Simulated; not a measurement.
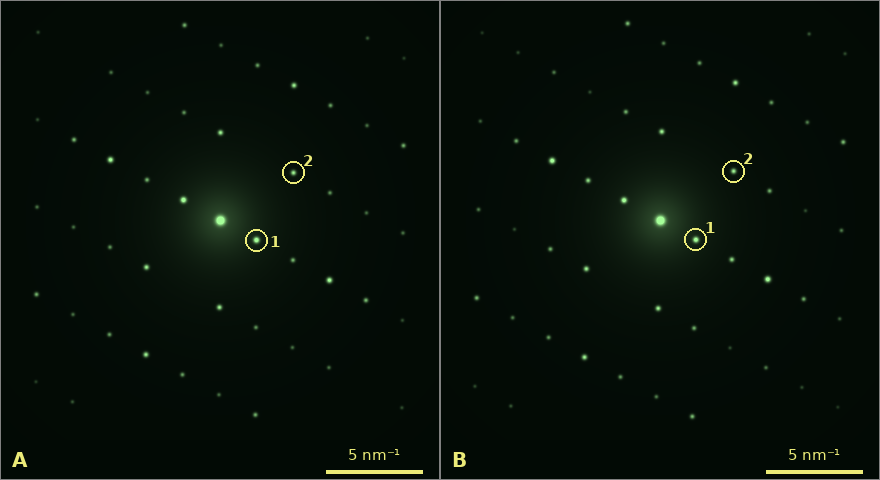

Kinematic electron diffraction patterns (120 kV, B = 0.5 Å², same scale) along [100] of the run's own cell, for the start and the end of one relaxation of BeC with DFT PBE, scalar-relativistic, plane waves, PAW. k mesh 18×18×10. The start is a generated model structure, and the relaxation ends in the nearest stationary point of its symmetry, not necessarily the ground state. Spot 1 is 0 0 -1 and spot 2 is 0 1 -1 in both.

Start structure:

```yaml
crystal:
  lattice:
    - [2.44829, 0.00000, 0.00000]
    - [0.00000, 2.44829, 0.00000]
    - [0.00000, 0.00000, 4.67478]
  atoms:
    - { symbol: Be, position: [0.00000, 0.50000, 0.31927] }
    - { symbol: Be, position: [0.50000, 0.00000, 0.68073] }
    - { symbol: C, position: [0.00000, 0.00000, 0.00000] }
    - { symbol: C, position: [0.50000, 0.50000, 0.00000] }
```

Q: Which pattern belongs to the start structure, and which to the relaxed one?

A: B is the start: its cell gives d(1) = 4.675 Å, d(2) = 2.169 Å and an angle of 62.4°. A is the relaxed structure, with d(1) = 4.603 Å (-1.5 %), d(2) = 2.194 Å (+1.2 %) and 61.5°.

Q: Name reflections whose intensity changes strongly on relaxation.

A: 0 0 2 goes from 27 to 13 % of the strongest spot; 0 1 2 goes from 12 to 6.6 % of the strongest spot.

Q: Summarise the relaxation behind the change.

A: The volume changed by +2.3 % to 7.17 Å³ an atom; with the mean shift removed, the atoms moved by up to 0.08 Å relative to the cell; the space group stayed P4/nmm (No. 129); the free energy fell by 22 meV an atom. Relaxed cell: a = 2.496 Å, b = 2.496 Å, c = 4.603 Å, α = 90.00°, β = 90.00°, γ = 90.00°.

Run time: the PBE cell relaxation behind this (4 atoms in its input) took 36 s (wall time) on one thread of Intel Xeon 6975P-C (Granite Rapids), with a peak memory of 0.44 GiB. Command: `dft run input.yaml --threads 1 --pin off --max-ram 2560MiB --backend cpu --events-out ev --progress --plain --runs-dir out`. The host was shared, so the time is rough. The program was a development build.
